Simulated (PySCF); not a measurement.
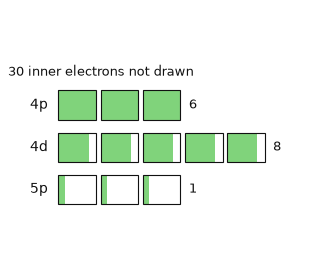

*The outer shells of the nominal configuration: a box for each of the 2l + 1 orbitals, shaded by the share of the shell that is filled, with the electron count at the right.*

**Run report: Ag²⁺, atomic calculation**

Ag²⁺, configuration 1s2 2s2 2p6 3s2 3p6 3d10 4s2 4p6 4d8 5p1, multiplicity 4. Computed at this level: unrestricted HF, x2c-TZVPPall plus 1 even-tempered diffuse shell per l, spin-free X2C-1e, Gaussian nucleus (PySCF).

## Input file
```python
from pyscf import gto, scf, dft, mp, cc
import basis_set_exchange as bse
mol = gto.M(atom="Ag 0 0 0", charge=2, spin=3, symmetry="D2h",
            basis=gto.basis.parse(bse.get_basis("x2c-TZVPPall", elements=["Ag"], fmt="nwchem", augment_diffuse=1)),
            nucmod="G")
mf = scf.UHF(mol).sfx2c1e()
mf.irrep_nelec = {'Ag': (8, 6), 'B1g': (2, 2), 'B2g': (2, 2), 'B3g': (2, 2), 'B1u': (3, 3), 'B2u': (4, 3), 'B3u': (3, 3)}
mf.kernel()
```

The script is an equivalent of what the driver set up; the driver started from orbitals of its own, so the log can be shorter than this script's would be, and it computed the properties (radii, ⟨L²⟩, response) afterwards. It held the occupations shell by shell, which the script's counts by irreducible representation don't always enforce.

Hardware: 1 CPU thread, shared host.

## The program's output (extracts)
```
damping factor = 0
level_shift factor = 0
DIIS = <class 'pyscf.scf.diis.CDIIS'>
diis_start_cycle = 1
diis_space = 10
diis_damp = 0
SCF conv_tol = 1e-09
SCF conv_tol_grad = None
number electrons alpha = 24  beta = 21
cycle= 1 E= -5311.34118087873  delta_E= -0.00963  |g|= 0.04  |ddm|= 0.056
cycle= 2 E= -5311.34152555155  delta_E= -0.000345  |g|= 0.00817  |ddm|= 0.0117
cycle= 3 E= -5311.34154534863  delta_E= -1.98e-05  |g|= 0.00128  |ddm|= 0.00489
cycle= 4 E= -5311.34154610979  delta_E= -7.61e-07  |g|= 0.000513  |ddm|= 0.00123
cycle= 5 E= -5311.34154638069  delta_E= -2.71e-07  |g|= 0.000104  |ddm|= 0.00107
cycle= 6 E= -5311.34154639578  delta_E= -1.51e-08  |g|= 2e-05  |ddm|= 0.000295
cycle= 7 E= -5311.34154639618  delta_E= -4e-10  |g|= 3.43e-06  |ddm|= 4.49e-05
converged SCF energy = -5311.34154639618  <S^2> = 3.7532202  2S+1 = 4.0016098
```

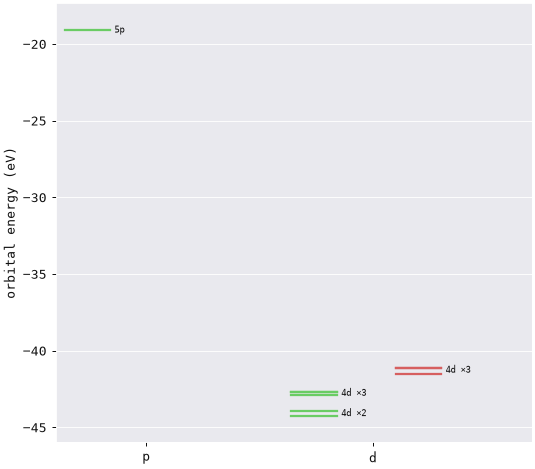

*Orbital energies of the mean field, from the top down to −44.2 eV, by angular momentum, α spin at the left of each column and β at the right; ×n counts the orbitals under one label. Empty levels that the record names by l alone aren't drawn.*

The highest filled orbital is 5p α at −19.1 eV, the lowest empty one d β at −22.1 eV.

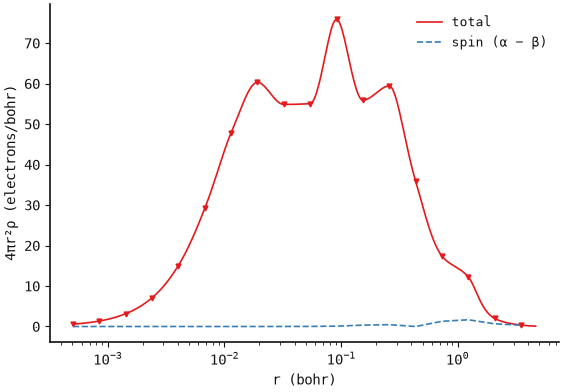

*Spherically averaged radial density 4πr²ρ of the mean field and its spin part; markers are the stored points, which are sparse, and the line is a monotone interpolation between them.*

The largest stored value is 75.9 electrons/bohr at r = 0.091 bohr. Root-mean-square radii of the shells: 3s 0.392, 3p 0.394, 4s 0.971, 4p 1.06, 4d 1.36, 5p 3.23 bohr.

## Key numbers

```
      quantity                   value
       outcome               converged
  total energy      −5311.3415 hartree
          ⟨S²⟩                   3.753
          ⟨L²⟩                   14.05
SCF iterations                       7
      CPU time  15 s (integrals apart)
```

## Notes

Radii and densities are those of the two-component orbitals, without the picture-change correction, so the innermost s shells come out slightly too small (about 1 % for 1s near Z = 40, more for heavier atoms). This is not the ground configuration of the species. ⟨L²⟩ departs from that of the intended term, so the determinant mixes terms. Limits: unstable response matrix: no polarizability.
